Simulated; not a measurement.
## Molecular dynamics of GeH$_{5}$BrO (part 1 of 3)

The run: molecular dynamics of GeH$_{5}$BrO. Method and program: RKS B3LYP-D4/def2-SVP.

It belongs to a series of runs on one base structure; here: dynamics from the highest image of the converged band. Figures and captions count atoms from 1; the log counts them from 0 in places.

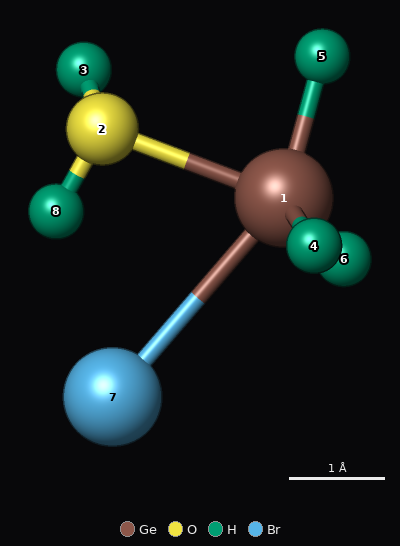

Fig. 1: The input geometry (ball-and-stick view, seen at a tilt; atoms are numbered from 1 in the order of the input). Sticks mark near contacts. Bond lengths as drawn: Br–Ge 2.80 Å, Ge–H 1.53 to 1.56 Å, Ge–O 2.07 Å and H–O 0.97 to 1.02 Å.

### The input
```yaml
crystal:
  periodic: [false, false, false]
  atoms:
    - { symbol: Ge, position_ang: [0.072737, -0.171245, -0.10095] }
    - { symbol: O, position_ang: [0.098361, -0.066455, 1.96235] }
    - { symbol: H, position_ang: [-0.768464, -0.022845, 2.400639] }
    - { symbol: H, position_ang: [1.409684, 0.306853, -0.664489] }
    - { symbol: H, position_ang: [-0.870671, 1.068915, 0.002782] }
    - { symbol: H, position_ang: [-0.74525, -1.246016, -0.826278] }
    - { symbol: Br, position_ang: [1.435522, -2.380728, 0.953277] }
    - { symbol: H, position_ang: [0.556379, -0.953079, 2.153769] }
basis:
  gaussian: { orbitals: def2-SVP }
hamiltonian:
  xc: b3lyp
  dispersion: d4
md:
  timestep: 0.5
  n_steps: 200
  ensemble: nve
  temperature: 100.0
  initial_velocities: maxwell_boltzmann
  seed: 6257
```

Machine: 2 threads of Arm Neoverse V1, 24 GiB of memory available, shared host.

Run as:
```bash
dft run input.yaml --threads 2 --pin off --max-ram 3072MiB --backend cpu --events-out ev --progress --plain --runs-dir out
```

### Log
```
Engine: dft, aarch64-unknown-linux-gnu
Functional definition: B3LYP
  parameter a0 = 0.2
  parameter ax = 0.72
  parameter ac = 0.81
  exchange = (1 - a0 - ax)*slater_x + ax*b88_x + a0*exact_x
  correlation = (1 - ac)*vwn_rpa_c + ac*lyp_c
1084 factors; integrals over basis functions are off by at most 2.9e-4 eV
mean field evaluation 1: about -128674.6297 eV, gradient 4.4e1 eV
mean field evaluation 2: about -128669.8157 eV, gradient 6.9e1 eV
mean field evaluation 4: about -128677.8511 eV, gradient 3.4e0 eV
mean field evaluation 8: about -128677.8787 eV, gradient 1.3e-1 eV
mean field evaluation 16: about -128677.8788 eV, gradient 1.1e-5 eV
mean field -128677.87878348 eV, -4728.8248242940 hartree, gradient 1.1e-5 eV, S^2 0.000000; 0 other end points of the search recorded, 0 dependent functions left out
the calculation of the forces begins
reference -128677.87902816 eV, -4728.8248332859 hartree; 40, 40 occupied and 63, 63 virtual orbitals, 1084 factors
md step     0: t =     0.00 fs  T =   100.0 K  F+E_penalty+E_count = -128678.12090190 eV  E_kin = 0.077556 eV  conserved = -128678.04334591 eV  (26 SCF iters)
these checks for a lower state are left out or cut short: starts, cluster_reference, orbital_swaps, neighbouring_geometries, increment
1084 factors; integrals over basis functions are off by at most 2.9e-4 eV
mean field -128677.87688503 eV, -4728.8247545271 hartree, gradient 3.6e-5 eV, S^2 0.000000; 0 other end points of the search recorded, 0 dependent functions left out
the calculation of the forces begins
reference -128677.87712957 eV, -4728.8247635141 hartree; 40, 40 occupied and 63, 63 virtual orbitals, 1084 factors
md step     1: t =     0.50 fs  T =    97.7 K  F+E_penalty+E_count = -128678.11907779 eV  E_kin = 0.075755 eV  conserved = -128678.04332319 eV  (26 SCF iters)
[... from here on the SCF iterations and repeated set-up lines of each step are left out, up to the last step ...]
md step     2: t =     1.00 fs  T =    91.3 K  F+E_penalty+E_count = -128678.11402103 eV  E_kin = 0.070773 eV  conserved = -128678.04324828 eV  (26 SCF iters)
md step     3: t =     1.50 fs  T =    82.2 K  F+E_penalty+E_count = -128678.10692348 eV  E_kin = 0.063781 eV  conserved = -128678.04314294 eV  (26 SCF iters)
md step     4: t =     2.00 fs  T =    72.7 K  F+E_penalty+E_count = -128678.09944340 eV  E_kin = 0.056402 eV  conserved = -128678.04304122 eV  (23 SCF iters)
md step     5: t =     2.50 fs  T =    64.7 K  F+E_penalty+E_count = -128678.09317063 eV  E_kin = 0.050193 eV  conserved = -128678.04297749 eV  (23 SCF iters)
md step     6: t =     3.00 fs  T =    59.5 K  F+E_penalty+E_count = -128678.08910231 eV  E_kin = 0.046132 eV  conserved = -128678.04296997 eV  (23 SCF iters)
md step     7: t =     3.50 fs  T =    57.2 K  F+E_penalty+E_count = -128678.08736345 eV  E_kin = 0.044351 eV  conserved = -128678.04301267 eV  (23 SCF iters)
md step     8: t =     4.00 fs  T =    57.0 K  F+E_penalty+E_count = -128678.08729453 eV  E_kin = 0.044215 eV  conserved = -128678.04307996 eV  (24 SCF iters)
md step     9: t =     4.50 fs  T =    57.6 K  F+E_penalty+E_count = -128678.08784090 eV  E_kin = 0.044700 eV  conserved = -128678.04314081 eV  (24 SCF iters)
md step    10: t =     5.00 fs  T =    57.8 K  F+E_penalty+E_count = -128678.08803101 eV  E_kin = 0.044857 eV  conserved = -128678.04317353 eV  (26 SCF iters)
md step    11: t =     5.50 fs  T =    56.9 K  F+E_penalty+E_count = -128678.08731546 eV  E_kin = 0.044142 eV  conserved = -128678.04317358 eV  (26 SCF iters)
md step    12: t =     6.00 fs  T =    54.8 K  F+E_penalty+E_count = -128678.08564602 eV  E_kin = 0.042494 eV  conserved = -128678.04315156 eV  (26 SCF iters)
md step    13: t =     6.50 fs  T =    51.8 K  F+E_penalty+E_count = -128678.08332451 eV  E_kin = 0.040201 eV  conserved = -128678.04312369 eV  (26 SCF iters)
md step    14: t =     7.00 fs  T =    48.6 K  F+E_penalty+E_count = -128678.08075845 eV  E_kin = 0.037656 eV  conserved = -128678.04310242 eV  (24 SCF iters)
md step    15: t =     7.50 fs  T =    45.4 K  F+E_penalty+E_count = -128678.07827065 eV  E_kin = 0.035179 eV  conserved = -128678.04309119 eV  (23 SCF iters)
md step    16: t =     8.00 fs  T =    42.5 K  F+E_penalty+E_count = -128678.07604112 eV  E_kin = 0.032956 eV  conserved = -128678.04308562 eV  (23 SCF iters)
md step    17: t =     8.50 fs  T =    40.1 K  F+E_penalty+E_count = -128678.07416259 eV  E_kin = 0.031082 eV  conserved = -128678.04308014 eV  (23 SCF iters)
md step    18: t =     9.00 fs  T =    38.2 K  F+E_penalty+E_count = -128678.07272322 eV  E_kin = 0.029650 eV  conserved = -128678.04307275 eV  (23 SCF iters)
md step    19: t =     9.50 fs  T =    37.1 K  F+E_penalty+E_count = -128678.07183819 eV  E_kin = 0.028772 eV  conserved = -128678.04306648 eV  (23 SCF iters)
md step    20: t =    10.00 fs  T =    36.8 K  F+E_penalty+E_count = -128678.07160379 eV  E_kin = 0.028536 eV  conserved = -128678.04306756 eV  (23 SCF iters)
md step    21: t =    10.50 fs  T =    37.3 K  F+E_penalty+E_count = -128678.07200589 eV  E_kin = 0.028925 eV  conserved = -128678.04308072 eV  (27 SCF iters)
md step    22: t =    11.00 fs  T =    38.4 K  F+E_penalty+E_count = -128678.07285041 eV  E_kin = 0.029745 eV  conserved = -128678.04310533 eV  (23 SCF iters)
md step    23: t =    11.50 fs  T =    39.5 K  F+E_penalty+E_count = -128678.07377547 eV  E_kin = 0.030642 eV  conserved = -128678.04313373 eV  (25 SCF iters)
md step    24: t =    12.00 fs  T =    40.2 K  F+E_penalty+E_count = -128678.07436823 eV  E_kin = 0.031215 eV  conserved = -128678.04315365 eV  (26 SCF iters)
md step    25: t =    12.50 fs  T =    40.2 K  F+E_penalty+E_count = -128678.07435219 eV  E_kin = 0.031199 eV  conserved = -128678.04315341 eV  (26 SCF iters)
md step    26: t =    13.00 fs  T =    39.5 K  F+E_penalty+E_count = -128678.07376109 eV  E_kin = 0.030632 eV  conserved = -128678.04312876 eV  (26 SCF iters)
md step    27: t =    13.50 fs  T =    38.6 K  F+E_penalty+E_count = -128678.07299641 eV  E_kin = 0.029909 eV  conserved = -128678.04308777 eV  (23 SCF iters)
md step    28: t =    14.00 fs  T =    38.2 K  F+E_penalty+E_count = -128678.07270067 eV  E_kin = 0.029651 eV  conserved = -128678.04304920 eV  (23 SCF iters)
md step    29: t =    14.50 fs  T =    39.2 K  F+E_penalty+E_count = -128678.07347215 eV  E_kin = 0.030438 eV  conserved = -128678.04303367 eV  (23 SCF iters)
md step    30: t =    15.00 fs  T =    41.9 K  F+E_penalty+E_count = -128678.07554757 eV  E_kin = 0.032494 eV  conserved = -128678.04305314 eV  (23 SCF iters)
md step    31: t =    15.50 fs  T =    45.8 K  F+E_penalty+E_count = -128678.07861853 eV  E_kin = 0.035514 eV  conserved = -128678.04310404 eV  (22 SCF iters)
md step    32: t =    16.00 fs  T =    49.9 K  F+E_penalty+E_count = -128678.08189038 eV  E_kin = 0.038723 eV  conserved = -128678.04316707 eV  (24 SCF iters)
md step    33: t =    16.50 fs  T =    53.1 K  F+E_penalty+E_count = -128678.08437268 eV  E_kin = 0.041156 eV  conserved = -128678.04321684 eV  (26 SCF iters)
md step    34: t =    17.00 fs  T =    54.2 K  F+E_penalty+E_count = -128678.08526791 eV  E_kin = 0.042034 eV  conserved = -128678.04323358 eV  (26 SCF iters)
md step    35: t =    17.50 fs  T =    53.0 K  F+E_penalty+E_count = -128678.08428510 eV  E_kin = 0.041075 eV  conserved = -128678.04321041 eV  (26 SCF iters)
md step    36: t =    18.00 fs  T =    49.8 K  F+E_penalty+E_count = -128678.08175574 eV  E_kin = 0.038601 eV  conserved = -128678.04315454 eV  (26 SCF iters)
md step    37: t =    18.50 fs  T =    45.7 K  F+E_penalty+E_count = -128678.07852467 eV  E_kin = 0.035440 eV  conserved = -128678.04308421 eV  (26 SCF iters)
md step    38: t =    19.00 fs  T =    42.1 K  F+E_penalty+E_count = -128678.07567363 eV  E_kin = 0.032653 eV  conserved = -128678.04302073 eV  (24 SCF iters)
md step    39: t =    19.50 fs  T =    40.2 K  F+E_penalty+E_count = -128678.07418863 eV  E_kin = 0.031207 eV  conserved = -128678.04298189 eV  (23 SCF iters)
md step    40: t =    20.00 fs  T =    40.9 K  F+E_penalty+E_count = -128678.07467704 eV  E_kin = 0.031700 eV  conserved = -128678.04297748 eV  (23 SCF iters)
md step    41: t =    20.50 fs  T =    44.1 K  F+E_penalty+E_count = -128678.07720954 eV  E_kin = 0.034202 eV  conserved = -128678.04300736 eV  (22 SCF iters)
md step    42: t =    21.00 fs  T =    49.3 K  F+E_penalty+E_count = -128678.08131862 eV  E_kin = 0.038257 eV  conserved = -128678.04306211 eV  (23 SCF iters)
md step    43: t =    21.50 fs  T =    55.5 K  F+E_penalty+E_count = -128678.08614319 eV  E_kin = 0.043016 eV  conserved = -128678.04312676 eV  (23 SCF iters)
md step    44: t =    22.00 fs  T =    61.2 K  F+E_penalty+E_count = -128678.09066785 eV  E_kin = 0.047483 eV  conserved = -128678.04318453 eV  (27 SCF iters)
md step    45: t =    22.50 fs  T =    65.5 K  F+E_penalty+E_count = -128678.09398485 eV  E_kin = 0.050762 eV  conserved = -128678.04322265 eV  (26 SCF iters)
md step    46: t =    23.00 fs  T =    67.4 K  F+E_penalty+E_count = -128678.09549457 eV  E_kin = 0.052259 eV  conserved = -128678.04323603 eV  (26 SCF iters)
md step    47: t =    23.50 fs  T =    66.7 K  F+E_penalty+E_count = -128678.09498777 eV  E_kin = 0.051760 eV  conserved = -128678.04322730 eV  (26 SCF iters)
md step    48: t =    24.00 fs  T =    63.7 K  F+E_penalty+E_count = -128678.09260722 eV  E_kin = 0.049404 eV  conserved = -128678.04320349 eV  (26 SCF iters)
md step    49: t =    24.50 fs  T =    58.8 K  F+E_penalty+E_count = -128678.08874239 eV  E_kin = 0.045572 eV  conserved = -128678.04317056 eV  (26 SCF iters)
md step    50: t =    25.00 fs  T =    52.6 K  F+E_penalty+E_count = -128678.08393466 eV  E_kin = 0.040804 eV  conserved = -128678.04313073 eV  (24 SCF iters)
md step    51: t =    25.50 fs  T =    46.1 K  F+E_penalty+E_count = -128678.07883239 eV  E_kin = 0.035747 eV  conserved = -128678.04308514 eV  (22 SCF iters)
md step    52: t =    26.00 fs  T =    40.1 K  F+E_penalty+E_count = -128678.07416606 eV  E_kin = 0.031128 eV  conserved = -128678.04303789 eV  (23 SCF iters)
md step    53: t =    26.50 fs  T =    35.7 K  F+E_penalty+E_count = -128678.07068184 eV  E_kin = 0.027684 eV  conserved = -128678.04299800 eV  (23 SCF iters)
md step    54: t =    27.00 fs  T =    33.6 K  F+E_penalty+E_count = -128678.06900263 eV  E_kin = 0.026026 eV  conserved = -128678.04297686 eV  (23 SCF iters)
md step    55: t =    27.50 fs  T =    34.1 K  F+E_penalty+E_count = -128678.06945564 eV  E_kin = 0.026473 eV  conserved = -128678.04298246 eV  (23 SCF iters)
md step    56: t =    28.00 fs  T =    37.3 K  F+E_penalty+E_count = -128678.07194984 eV  E_kin = 0.028935 eV  conserved = -128678.04301513 eV  (23 SCF iters)
md step    57: t =    28.50 fs  T =    42.4 K  F+E_penalty+E_count = -128678.07596870 eV  E_kin = 0.032901 eV  conserved = -128678.04306728 eV  (23 SCF iters)
md step    58: t =    29.00 fs  T =    48.4 K  F+E_penalty+E_count = -128678.08068533 eV  E_kin = 0.037559 eV  conserved = -128678.04312648 eV  (23 SCF iters)
md step    59: t =    29.50 fs  T =    54.1 K  F+E_penalty+E_count = -128678.08515717 eV  E_kin = 0.041978 eV  conserved = -128678.04317900 eV  (26 SCF iters)
md step    60: t =    30.00 fs  T =    58.4 K  F+E_penalty+E_count = -128678.08854324 eV  E_kin = 0.045330 eV  conserved = -128678.04321320 eV  (26 SCF iters)
md step    61: t =    30.50 fs  T =    60.7 K  F+E_penalty+E_count = -128678.09029356 eV  E_kin = 0.047072 eV  conserved = -128678.04322128 eV  (26 SCF iters)
md step    62: t =    31.00 fs  T =    60.7 K  F+E_penalty+E_count = -128678.09027511 eV  E_kin = 0.047074 eV  conserved = -128678.04320145 eV  (26 SCF iters)
md step    63: t =    31.50 fs  T =    58.8 K  F+E_penalty+E_count = -128678.08880065 eV  E_kin = 0.045642 eV  conserved = -128678.04315907 eV  (23 SCF iters)
md step    64: t =    32.00 fs  T =    56.0 K  F+E_penalty+E_count = -128678.08653988 eV  E_kin = 0.043433 eV  conserved = -128678.04310676 eV  (23 SCF iters)
md step    65: t =    32.50 fs  T =    53.2 K  F+E_penalty+E_count = -128678.08431852 eV  E_kin = 0.041258 eV  conserved = -128678.04306068 eV  (24 SCF iters)
md step    66: t =    33.00 fs  T =    51.4 K  F+E_penalty+E_count = -128678.08286101 eV  E_kin = 0.039825 eV  conserved = -128678.04303574 eV  (24 SCF iters)
md step    67: t =    33.50 fs  T =    51.0 K  F+E_penalty+E_count = -128678.08256236 eV  E_kin = 0.039524 eV  conserved = -128678.04303872 eV  (27 SCF iters)
md step    68: t =    34.00 fs  T =    52.0 K  F+E_penalty+E_count = -128678.08337878 eV  E_kin = 0.040311 eV  conserved = -128678.04306737 eV  (23 SCF iters)
md step    69: t =    34.50 fs  T =    53.8 K  F+E_penalty+E_count = -128678.08486623 eV  E_kin = 0.041755 eV  conserved = -128678.04311151 eV  (26 SCF iters)
md step    70: t =    35.00 fs  T =    55.7 K  F+E_penalty+E_count = -128678.08634170 eV  E_kin = 0.043184 eV  conserved = -128678.04315759 eV  (26 SCF iters)
md step    71: t =    35.50 fs  T =    56.6 K  F+E_penalty+E_count = -128678.08710125 eV  E_kin = 0.043909 eV  conserved = -128678.04319211 eV  (26 SCF iters)
md step    72: t =    36.00 fs  T =    56.0 K  F+E_penalty+E_count = -128678.08663467 eV  E_kin = 0.043431 eV  conserved = -128678.04320408 eV  (26 SCF iters)
md step    73: t =    36.50 fs  T =    53.6 K  F+E_penalty+E_count = -128678.08479451 eV  E_kin = 0.041606 eV  conserved = -128678.04318807 eV  (26 SCF iters)
md step    74: t =    37.00 fs  T =    49.9 K  F+E_penalty+E_count = -128678.08187760 eV  E_kin = 0.038732 eV  conserved = -128678.04314601 eV  (26 SCF iters)
md step    75: t =    37.50 fs  T =    45.8 K  F+E_penalty+E_count = -128678.07857709 eV  E_kin = 0.035486 eV  conserved = -128678.04309108 eV  (26 SCF iters)
md step    76: t =    38.00 fs  T =    42.2 K  F+E_penalty+E_count = -128678.07576883 eV  E_kin = 0.032724 eV  conserved = -128678.04304453 eV  (23 SCF iters)
md step    77: t =    38.50 fs  T =    40.2 K  F+E_penalty+E_count = -128678.07417667 eV  E_kin = 0.031149 eV  conserved = -128678.04302800 eV  (23 SCF iters)
md step    78: t =    39.00 fs  T =    40.0 K  F+E_penalty+E_count = -128678.07405157 eV  E_kin = 0.031002 eV  conserved = -128678.04304999 eV  (23 SCF iters)
md step    79: t =    39.50 fs  T =    41.2 K  F+E_penalty+E_count = -128678.07505070 eV  E_kin = 0.031951 eV  conserved = -128678.04309925 eV  (24 SCF iters)
md step    80: t =    40.00 fs  T =    42.9 K  F+E_penalty+E_count = -128678.07640903 eV  E_kin = 0.033258 eV  conserved = -128678.04315119 eV  (24 SCF iters)
md step    81: t =    40.50 fs  T =    44.0 K  F+E_penalty+E_count = -128678.07731363 eV  E_kin = 0.034132 eV  conserved = -128678.04318129 eV  (23 SCF iters)
md step    82: t =    41.00 fs  T =    44.0 K  F+E_penalty+E_count = -128678.07726768 eV  E_kin = 0.034087 eV  conserved = -128678.04318023 eV  (26 SCF iters)
md step    83: t =    41.50 fs  T =    42.7 K  F+E_penalty+E_count = -128678.07624557 eV  E_kin = 0.033091 eV  conserved = -128678.04315438 eV  (26 SCF iters)
md step    84: t =    42.00 fs  T =    40.6 K  F+E_penalty+E_count = -128678.07460784 eV  E_kin = 0.031489 eV  conserved = -128678.04311839 eV  (26 SCF iters)
md step    85: t =    42.50 fs  T =    38.4 K  F+E_penalty+E_count = -128678.07288398 eV  E_kin = 0.029799 eV  conserved = -128678.04308526 eV  (25 SCF iters)
md step    86: t =    43.00 fs  T =    36.8 K  F+E_penalty+E_count = -128678.07157283 eV  E_kin = 0.028511 eV  conserved = -128678.04306142 eV  (23 SCF iters)
md step    87: t =    43.50 fs  T =    36.1 K  F+E_penalty+E_count = -128678.07104103 eV  E_kin = 0.027994 eV  conserved = -128678.04304719 eV  (23 SCF iters)
md step    88: t =    44.00 fs  T =    36.7 K  F+E_penalty+E_count = -128678.07150904 eV  E_kin = 0.028467 eV  conserved = -128678.04304186 eV  (23 SCF iters)
md step    89: t =    44.50 fs  T =    38.7 K  F+E_penalty+E_count = -128678.07305968 eV  E_kin = 0.030014 eV  conserved = -128678.04304612 eV  (27 SCF iters)
md step    90: t =    45.00 fs  T =    42.0 K  F+E_penalty+E_count = -128678.07562383 eV  E_kin = 0.032561 eV  conserved = -128678.04306242 eV  (23 SCF iters)
md step    91: t =    45.50 fs  T =    46.2 K  F+E_penalty+E_count = -128678.07894090 eV  E_kin = 0.035848 eV  conserved = -128678.04309278 eV  (23 SCF iters)
md step    92: t =    46.00 fs  T =    50.8 K  F+E_penalty+E_count = -128678.08253047 eV  E_kin = 0.039395 eV  conserved = -128678.04313563 eV  (23 SCF iters)
md step    93: t =    46.50 fs  T =    54.9 K  F+E_penalty+E_count = -128678.08572266 eV  E_kin = 0.042540 eV  conserved = -128678.04318290 eV  (23 SCF iters)
md step    94: t =    47.00 fs  T =    57.5 K  F+E_penalty+E_count = -128678.08778072 eV  E_kin = 0.044558 eV  conserved = -128678.04322230 eV  (26 SCF iters)
md step    95: t =    47.50 fs  T =    57.8 K  F+E_penalty+E_count = -128678.08810239 eV  E_kin = 0.044864 eV  conserved = -128678.04323835 eV  (26 SCF iters)
md step    96: t =    48.00 fs  T =    55.7 K  F+E_penalty+E_count = -128678.08645610 eV  E_kin = 0.043237 eV  conserved = -128678.04321948 eV  (25 SCF iters)
md step    97: t =    48.50 fs  T =    51.6 K  F+E_penalty+E_count = -128678.08315728 eV  E_kin = 0.039993 eV  conserved = -128678.04316409 eV  (26 SCF iters)
md step    98: t =    49.00 fs  T =    46.4 K  F+E_penalty+E_count = -128678.07908743 eV  E_kin = 0.036003 eV  conserved = -128678.04308460 eV  (23 SCF iters)
md step    99: t =    49.50 fs  T =    41.9 K  F+E_penalty+E_count = -128678.07549553 eV  E_kin = 0.032490 eV  conserved = -128678.04300554 eV  (23 SCF iters)
md step   100: t =    50.00 fs  T =    39.5 K  F+E_penalty+E_count = -128678.07361297 eV  E_kin = 0.030657 eV  conserved = -128678.04295582 eV  (23 SCF iters)
md step   101: t =    50.50 fs  T =    40.3 K  F+E_penalty+E_count = -128678.07421480 eV  E_kin = 0.031260 eV  conserved = -128678.04295447 eV  (23 SCF iters)
md step   102: t =    51.00 fs  T =    44.3 K  F+E_penalty+E_count = -128678.07732367 eV  E_kin = 0.034321 eV  conserved = -128678.04300226 eV  (23 SCF iters)
md step   103: t =    51.50 fs  T =    50.4 K  F+E_penalty+E_count = -128678.08219640 eV  E_kin = 0.039116 eV  conserved = -128678.04308061 eV  (23 SCF iters)
md step   104: t =    52.00 fs  T =    57.3 K  F+E_penalty+E_count = -128678.08760476 eV  E_kin = 0.044443 eV  conserved = -128678.04316129 eV  (26 SCF iters)
md step   105: t =    52.50 fs  T =    63.3 K  F+E_penalty+E_count = -128678.09227448 eV  E_kin = 0.049056 eV  conserved = -128678.04321817 eV  (26 SCF iters)
```
